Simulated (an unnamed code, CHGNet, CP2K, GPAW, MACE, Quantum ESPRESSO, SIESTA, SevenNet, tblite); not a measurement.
**Ti3C2O2 MXene, 1 layer (61 atoms) in CP2K**

Wanted: CP2K inputs and outputs for Ti3C2O2 MXene, 1 layer (61 atoms), checked against a plane-wave reference.

Program: CP2K 2026.2. Level of theory: the method is named at each step. Results are calculated unless marked as measured.

### 1. Set-up

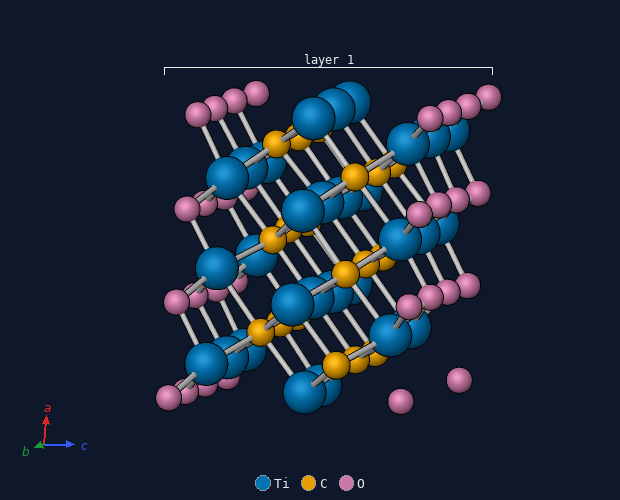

The cell as given, from the side, with the c axis across the page (titanium blue, carbon orange, oxygen pink). Bonds to atoms that aren't drawn are left out. Some periodic images of atoms are drawn too.

The cell holds 61 atoms: 25 Ti, 18 C and 18 O. Its edges and angles: a = 9.120 Å, b = 9.120 Å, c = 20.900 Å, α = 90.0°, β = 90.0°, γ = 120.0°. It derives from Ti3C2O2 (Ti3C2O2 MXene). 1 layer of Ti3C2O2 MXene (a = 3.04 Å), 3 x 3 cells; 14 Å of vacuum; 2 Ti removed at random; every coordinate displaced by a Gaussian of 0.03 Å. Then every atom was moved at random, 0.03 Å r.m.s. a Cartesian component. Vacuum lies along c.

The yardstick, on the same geometry:

| Item | Value |
| --- | --- |
| method | Kohn-Sham DFT, PBE, PAW, plane waves (unnamed code); cutoff 420 eV, Γ point, fermi-dirac smearing of 0.05 eV; PAW set soft_2 |
| r.m.s. force component | 1.241 eV/Å |
| longest force | 3.999 eV/Å |
| SCF cycles | 14 |
| time | 21 s on 4 threads of Arm Neoverse V1, shared host |
| CPU time | 80 s |

### 2. PBE, DZVP-MOLOPT-SR, 800/50 Ry, diagonalisation

Method: Kohn-Sham DFT, PBE, GTH-PBE pseudopotentials, Gaussian and plane waves, DZVP-MOLOPT-SR-GTH, diagonalisation.

input.inp reads:

```
&GLOBAL
  PROJECT cell
  RUN_TYPE ENERGY_FORCE
  PRINT_LEVEL LOW
&END GLOBAL
&FORCE_EVAL
  METHOD QS
  &DFT
    BASIS_SET_FILE_NAME BASIS_MOLOPT
    POTENTIAL_FILE_NAME GTH_POTENTIALS
    &MGRID
      CUTOFF 800
      REL_CUTOFF 50
      NGRIDS 5
    &END MGRID
    &QS
      EPS_DEFAULT 1.0E-12
    &END QS
    &SCF
      SCF_GUESS ATOMIC
      EPS_SCF 5.0E-06
      MAX_SCF 200
      ADDED_MOS 39
      &DIAGONALIZATION
        ALGORITHM STANDARD
      &END DIAGONALIZATION
      &SMEAR ON
        METHOD FERMI_DIRAC
        ELECTRONIC_TEMPERATURE [K] 580
      &END SMEAR
      &MIXING
        METHOD BROYDEN_MIXING
        ALPHA 0.2
        NBROYDEN 12
        BETA 0.05
      &END MIXING
      &PRINT
        &RESTART OFF
        &END RESTART
      &END PRINT
    &END SCF
    &XC
      &XC_FUNCTIONAL PBE
      &END XC_FUNCTIONAL
    &END XC
    &PRINT
      &MULLIKEN ON
      &END MULLIKEN
      &HIRSHFELD ON
        SHAPE_FUNCTION DENSITY
      &END HIRSHFELD
      &MO ON
        EIGENVALUES T
        OCCUPATION_NUMBERS T
        MO_INDEX_RANGE 229 252
        &EACH
          QS_SCF 0
        &END EACH
        ADD_LAST NUMERIC
      &END MO
    &END PRINT
  &END DFT
  &SUBSYS
    &CELL
      A 9.12000 0.00000 0.00000
      B -4.56000 7.89815 0.00000
      C 0.00000 0.00000 20.90000
    &END CELL
    &TOPOLOGY
      COORD_FILE_NAME structure.xyz
      COORD_FILE_FORMAT XYZ
    &END TOPOLOGY
    &KIND Ti
      BASIS_SET DZVP-MOLOPT-SR-GTH-q12
      POTENTIAL GTH-PBE-q12
    &END KIND
    &KIND C
      BASIS_SET DZVP-MOLOPT-SR-GTH-q4
      POTENTIAL GTH-PBE-q4
    &END KIND
    &KIND O
      BASIS_SET DZVP-MOLOPT-SR-GTH-q6
      POTENTIAL GTH-PBE-q6
    &END KIND
  &END SUBSYS
  &PRINT
    &FORCES ON
    &END FORCES
  &END PRINT
&END FORCE_EVAL
```

structure.xyz reads:

```xyz
61

Ti 4.53702 7.83449 10.47341
C 0.00228 1.72622 11.70755
C 1.51652 0.92511 9.13999
Ti 0.03498 1.73120 7.88390
O 4.56114 7.87848 13.90895
O -4.53766 7.88188 7.07277
Ti 7.61958 2.59786 10.38918
C -1.48943 4.29399 11.70024
C 0.02285 3.56467 9.21836
Ti -0.03215 3.50007 13.03094
Ti -1.48884 4.35030 7.92988
O 7.54384 2.59573 13.88053
O -1.52263 2.64327 7.00213
Ti -3.06336 5.32675 10.51542
C -2.99934 7.01063 11.71738
C -1.54666 6.13892 9.21690
Ti -1.57703 6.11159 13.02781
Ti -3.02529 7.04736 7.90292
O 6.02604 5.27533 13.88951
O 6.05823 5.28497 7.00547
Ti 3.04777 0.03057 10.43850
C 3.06031 1.77282 11.66345
C 4.55576 0.90615 9.16005
Ti 4.57587 0.91492 13.00168
Ti 3.06131 1.77029 7.95015
O 3.02542 0.03136 13.87655
O 3.07426 0.03696 7.02721
Ti 1.47730 2.67344 10.46965
C 1.54757 4.39390 11.72532
C 3.07896 3.50733 9.17092
Ti 3.00385 3.48814 13.00168
O 1.52806 2.64462 13.84437
O 1.54666 2.62377 7.04769
Ti 0.00762 5.28900 10.45669
C -0.05230 6.98868 11.71069
C 1.47949 6.05117 9.27166
Ti 1.49313 6.15266 13.03387
Ti 0.03908 7.08567 7.93259
O 0.05139 5.32185 13.92609
O 0.04742 5.25116 6.99042
Ti 6.08053 0.00845 10.45543
C 6.09667 1.68396 11.66575
C 7.65660 0.75743 9.17761
Ti 7.58670 0.90379 13.01965
Ti 6.08961 1.71595 7.90333
O 6.00807 0.01437 13.89223
O 1.53480 7.89420 7.04414
Ti 4.49370 2.71602 10.44791
C 4.53296 4.31626 11.75876
C 6.05983 3.48064 9.18785
Ti 6.11377 3.49177 13.01192
Ti 4.58709 4.41475 7.93155
O 4.50314 2.64438 13.83371
O 4.51217 2.62511 7.00610
Ti 3.09077 5.25432 10.44728
C 3.03213 7.08322 11.70776
[... 1 atom lines left out ...]
Ti 4.57924 6.14271 12.96950
Ti 2.99825 6.98268 7.93657
O 3.06747 5.23908 13.86610
O 3.01329 5.25314 6.98520
```

The run is started by

```sh
OMP_NUM_THREADS=1 mpirun -np 4 cp2k.psmp -i input.inp > output.txt
```

Numbers of over 12 decimals in the logs are rounded to 6 here.

What it wrote:

```text
CP2K| version string:                                       CP2K version 2026.2
 CP2K| Input file name                                                 input.inp
 GLOBAL| Basis set file name                                        BASIS_MOLOPT
 GLOBAL| Potential file name                                      GTH_POTENTIALS
 GLOBAL| Run type                                                   ENERGY_FORCE
 GLOBAL| Total number of message passing processes                             4
 GLOBAL| Number of threads for this process                                    1
 TOTAL NUMBERS AND MAXIMUM NUMBERS
  Total number of            - Atomic kinds:                                   3
                             - Atoms:                                         61
                             - Shell sets:                                    61
                             - Shells:                                       380
                             - Primitive Cartesian functions:                330
                             - Cartesian basis functions:                   1279
                             - Spherical basis functions:                   1118
  Maximum angular momentum of- Orbital basis functions:                        3
                             - Local part of the GTH pseudopotential:          2
                             - Non-local part of the GTH pseudopotential:      3
 SCF PARAMETERS         Density guess:                                    ATOMIC
                        max_scf:                                             200
                        eps_scf:                                        5.00E-06
                        added MOs                                        39    0
                        Mixing method:                            BROYDEN_MIXING
                                                charge density mixing in g-space
                        Smear method:                                FERMI_DIRAC
                        Electronic temperature [K]:                        580.0
                        Electronic temperature [a.u.]:                  1.84E-03
                        Accuracy threshold:                             1.00E-10
 Extrapolation method: initial_guess
 Number of electrons:                                                        480
 Number of occupied orbitals:                                                240
 Number of molecular orbitals:                                               279
 Number of orbital functions:                                               1118
 Number of independent orbital functions:                                   1118
 SCF WAVEFUNCTION OPTIMIZATION
  Step     Update method      Convergence         Total energy    Change
     1 NoMix/Diag. 0.20E+00     1.96211137     -1855.0225758665 -1.86E+03
     2 Broy./Diag. 0.20E+00     0.97401075     -1847.9000285356  7.12E+00
     3 Broy./Diag. 0.20E+00     1.01909419     -1848.0003257303 -1.00E-01
     4 Broy./Diag. 0.20E+00     0.37503054     -1841.9515308933  6.05E+00
[...]
25 Broy./Diag. 0.20E+00     0.00000608     -1847.7811137290  3.13E-05
    26 Broy./Diag. 0.20E+00     0.00000316     -1847.7811107333  3.00E-06
  *** SCF run converged in    26 steps ***
  Electronic density on regular grids:       -479.9999999995        0.0000000005
  Core density on regular grids:              479.9999999998       -0.0000000002
  Total charge density on r-space grids:        0.0000000002
  Total charge density g-space grids:           0.0000000002
  Overlap energy of the core charge distribution:               3.46e-12
  Self energy of the core charge distribution:              -3659.978845
  Core Hamiltonian energy:                                    961.871122
  Hartree energy:                                            1127.914747
  Exchange-correlation energy:                               -277.580515
  Electronic entropic energy:                                  -0.00761958
  Fermi energy:                                                 0.00144727
  Total energy:                                             -1847.781111
  Total energy (extrapolated to T->0):                      -1847.777301
 MO| EIGENVALUES AND OCCUPATION NUMBERS
 MO|
 MO|  Index      Eigenvalue [a.u.]        Eigenvalue [eV]             Occupation
 MO|    229              -0.027486              -0.747941               2.000000
 MO|    230              -0.025918              -0.705260               1.999999
 MO|    231              -0.024157              -0.657333               1.999998
[...]
MO|    251               0.053601               1.458569               0.000000
 MO|    252               0.055887               1.520761               0.000000
 MO| Sum:                                                             480.000000
 MO| E(Fermi):            0.001447 a.u.          0.039382 eV
 !-----------------------------------------------------------------------------!
                     Mulliken Population Analysis
 #  Atom  Element  Kind  Atomic population                           Net charge
       1     Ti       1         11.853465                              0.146535
       2     C        2          4.084050                             -0.084050
       3     C        2          4.223363                             -0.223363
[...]
60     O        3          6.532833                             -0.532833
      61     O        3          6.397478                             -0.397478
 # Total charge                            480.000000                  0.000000
 !-----------------------------------------------------------------------------!
 !-----------------------------------------------------------------------------!
                           Hirshfeld Charges
  #Atom  Element  Kind  Ref Charge     Population                    Net charge
      1       Ti     1      12.000         11.724                         0.276
      2       C      2       4.000          4.211                        -0.211
      3       C      2       4.000          4.297                        -0.297
[...]
60       O      3       6.000          6.248                        -0.248
     61       O      3       6.000          6.232                        -0.232
  Total Charge                                                           -0.000
 !-----------------------------------------------------------------------------!
 ENERGY| Total FORCE_EVAL ( QS ) energy [hartree]          -1847.781181
 FORCES| Atomic forces [hartree/bohr]
 FORCES|   Atom     x               y               z               |f|
 FORCES|      1  1.46337004E-02  2.66297120E-02  3.02219627E-03   3.05355599E-02
 FORCES|      2 -1.13472698E-02  1.10447869E-02 -2.41660304E-02   2.88919517E-02
 FORCES|      3  8.94637002E-04 -1.66479309E-02  4.25450666E-02   4.56950399E-02
[...]
FORCES|     60 -9.95160779E-03  1.27131088E-02 -5.97435401E-03   1.72148348E-02
 FORCES|     61  3.60077927E-02  2.11781327E-02  3.35686358E-02   5.35903699E-02
 FORCES| Sum     1.62784487E-05  5.16015349E-05 -4.06110523E-04
 FORCES| Total atomic force                                       4.09699235E-04
```

Hardware: 4 MPI ranks of Arm Neoverse V1, shared host.

Banners, paths, timers and routine set-up lines are dropped from the logs unmarked, and long logs keep their key lines alone; longer cuts are marked.

Numbers from this run, and their distance from the reference:

```yaml
r_m_s_force_component: 1.247 eV/Å
r_m_s_difference_of_force_components: 23.79 meV/Å
longest_difference_of_force_vectors: 84.3 meV/Å
force_difference_over_r_m_s_force: 1.918 %
slope_of_forces_against_the_reference_s: 1.005
correlation_of_force_components: 0.9998
```

Length of the force difference by element (eV/Å):

```tsv
element	atoms	mean	most
C	18	0.026	0.050
O	18	0.024	0.048
Ti	25	0.051	0.084
```

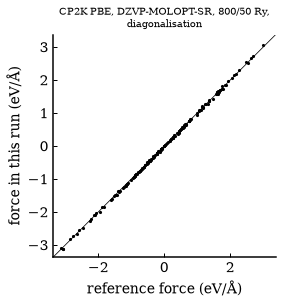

Force components against those of the reference; the line marks equality.

Local excerpt of 9 atoms (numbers count through the whole input) about Ti48, whose charge lies farthest from its element's mean; x, y, z are measured from there.

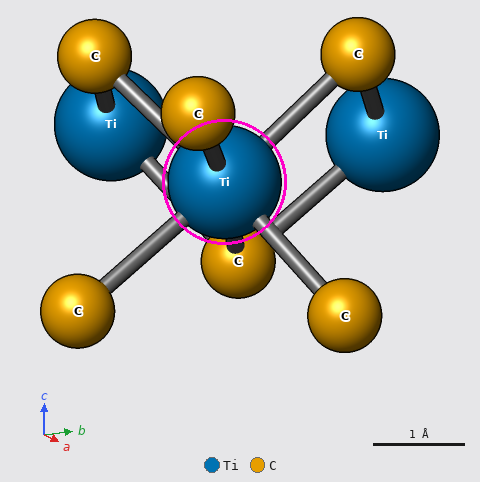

The atoms of the table, within 3.0 Å (arrows a, b, c point along x, y, z); some may hide others; the central atom is ringed.

```tsv
atom	x	y	z	distance (Å)	bonds	Hirshfeld charge (e)	Fx	Fy	Fz (eV/Å)
Ti48	0.00	0.00	0.00	0.00	6	0.25	1.20	-1.35	-0.06
C30	-1.41	0.79	-1.28	2.06	5	-0.23	0.03	0.30	2.14
C49	0.04	1.60	1.31	2.07	6	-0.31	0.75	1.17	-2.00
C22	-1.43	-0.94	1.22	2.10	5	-0.23	0.02	0.00	-1.28
C50	1.57	0.76	-1.26	2.15	6	-0.28	0.50	0.25	1.59
C23	0.06	-1.81	-1.29	2.22	6	-0.31	0.55	-0.32	1.66
C42	1.60	-1.03	1.22	2.26	6	-0.28	-0.23	1.17	-0.97
Ti55	-1.40	2.54	0.00	2.90	6	0.28	-1.49	-0.11	-0.10
Ti28	-3.02	-0.04	0.02	3.02	6	0.28	0.64	-0.53	-0.18
```

Forces lie 1.9 % from the reference's.

### 3. PBE, SZV-MOLOPT-SR, 800/50 Ry, diagonalisation

Method: Kohn-Sham DFT, PBE, GTH-PBE pseudopotentials, Gaussian and plane waves, SZV-MOLOPT-SR-GTH, diagonalisation.

input.inp, as its differences from that of step 2:

```diff
@@ -22,3 +22,3 @@
       MAX_SCF 200
-      ADDED_MOS 39
+      ADDED_MOS 30
       &DIAGONALIZATION
@@ -68,8 +68,32 @@
     &END CELL
-    &TOPOLOGY
-      COORD_FILE_NAME structure.xyz
-      COORD_FILE_FORMAT XYZ
-    &END TOPOLOGY
+    &COORD
+      SCALED
+      Ti 0.99345 0.99194 0.50112
+      C 0.10953 0.21856 0.56017
+      C 0.22485 0.11713 0.43732
+      Ti 0.11343 0.21919 0.37722
+      O 0.99888 0.99751 0.66550
+      O 0.00142 0.99794 0.33841
+      Ti 0.99994 0.32892 0.49709
+      C 0.10852 0.54367 0.55982
+      C 0.22817 0.45133 0.44107
+      Ti 0.21805 0.44315 0.62349
+      Ti 0.11215 0.55080 0.37942
+      O 0.99150 0.32865 0.66414
+      O 0.00038 0.33467 0.33503
+      Ti 0.00132 0.67443 0.50313
+      C 0.11494 0.88763 0.56064
+      C 0.21904 0.77726 0.44100
+      Ti 0.21398 0.77380 0.62334
+      Ti 0.11442 0.89228 0.37813
+      O 0.99471 0.66792 0.66457
+      O 0.99885 0.66914 0.33519
+[... 37 atom lines left out ...]
+      Ti 0.89098 0.77774 0.62055
+      Ti 0.77080 0.88409 0.37974
+      O 0.66801 0.66333 0.66345
+      O 0.66296 0.66511 0.33422
+    &END COORD
     &KIND Ti
-      BASIS_SET DZVP-MOLOPT-SR-GTH-q12
+      BASIS_SET SZV-MOLOPT-SR-GTH-q12
       POTENTIAL GTH-PBE-q12
@@ -77,3 +101,3 @@
     &KIND C
-      BASIS_SET DZVP-MOLOPT-SR-GTH-q4
+      BASIS_SET SZV-MOLOPT-SR-GTH-q4
       POTENTIAL GTH-PBE-q4
@@ -81,3 +105,3 @@
     &KIND O
-      BASIS_SET DZVP-MOLOPT-SR-GTH-q6
+      BASIS_SET SZV-MOLOPT-SR-GTH-q6
       POTENTIAL GTH-PBE-q6
```

The run is started by

```sh
OMP_NUM_THREADS=2 cp2k.psmp -i input.inp > output.txt
```

What it wrote:

```text
CP2K| version string:                                       CP2K version 2026.2
 CP2K| Input file name                                                 input.inp
 GLOBAL| Basis set file name                                        BASIS_MOLOPT
 GLOBAL| Potential file name                                      GTH_POTENTIALS
 GLOBAL| Run type                                                   ENERGY_FORCE
 GLOBAL| Total number of message passing processes                             1
 GLOBAL| Number of threads for this process                                    2
[... lines left out ...]
                        Smear method:                                FERMI_DIRAC
[... lines left out ...]
 Number of electrons:                                                        480
[... lines left out ...]
  Step     Update method    Convergence         Total energy    Change
[... lines left out ...]
  *** SCF run converged in    24 steps ***
[... lines left out ...]
  Fermi energy:                                                 0.027784
  Total energy:                                             -1845.119416
  Total energy (extrapolated to T->0):                      -1845.115777
[... lines left out ...]
 MO| E(Fermi):            0.027784 a.u.          0.756034 eV
[... lines left out ...]
                           Hirshfeld Charges
  #Atom  Element  Kind  Ref Charge     Population                    Net charge
      1       Ti     1      12.000         11.717                         0.283
      2       C      2       4.000          4.225                        -0.225
      3       C      2       4.000          4.306                        -0.306
[...]
60       O      3       6.000          6.241                        -0.241
     61       O      3       6.000          6.217                        -0.217
  Total Charge                                                           -0.000
 !-----------------------------------------------------------------------------!
 ENERGY| Total FORCE_EVAL ( QS ) energy [hartree]          -1845.119456
 FORCES| Atomic forces [hartree/bohr]
 FORCES|   Atom     x               y               z               |f|
 FORCES|      1  9.38503923E-03  2.88591949E-02  5.30361140E-03   3.08068236E-02
 FORCES|      2 -1.93208569E-02  1.67294382E-02 -3.46845374E-02   4.30834858E-02
 FORCES|      3  2.87464287E-03 -1.55150148E-02  4.22845902E-02   4.51327578E-02
[...]
FORCES|     60 -1.21344169E-02  1.47487172E-02 -1.27382538E-02   2.29571741E-02
 FORCES|     61  3.20762246E-02  1.82475083E-02  3.06095841E-02   4.79458276E-02
 FORCES| Sum     7.29020282E-05  5.94203458E-05 -7.74766638E-04
 FORCES| Total atomic force                                       7.80454244E-04
```

Against the reference:

| Property | Result |
| --- | --- |
| r.m.s. force component | 1.231 eV/Å |
| r.m.s. difference of force components | 277.9 meV/Å |
| longest difference of force vectors | 992.8 meV/Å |
| force difference over r.m.s. force | 22.4 % |
| slope of forces against the reference's | 0.9671 |
| correlation of force components | 0.9748 |

This is a coarse setting, run to see what it loses.

Against the first run (1.9 %), the force difference from the reference is 22 %, with 394 basis functions against 1118: the smaller basis costs accuracy.

(Continued in part 2 of 3.)

[Also dropped from logs without a mark: logging warnings of Python, and SIESTA's first energy breakdown and zero terms.]

[Logs are printed without paths, hosts, clocks, repeated set-up lines and the standing remarks that a program may print on its own settings, such as how far it seeks lower states.]

[Hosts, paths, dates, database ids (printed as entryN), source tags and the programs' standing remarks are cut or masked in the printed files.]

[This study's Quantum ESPRESSO runs used version 7.5.]
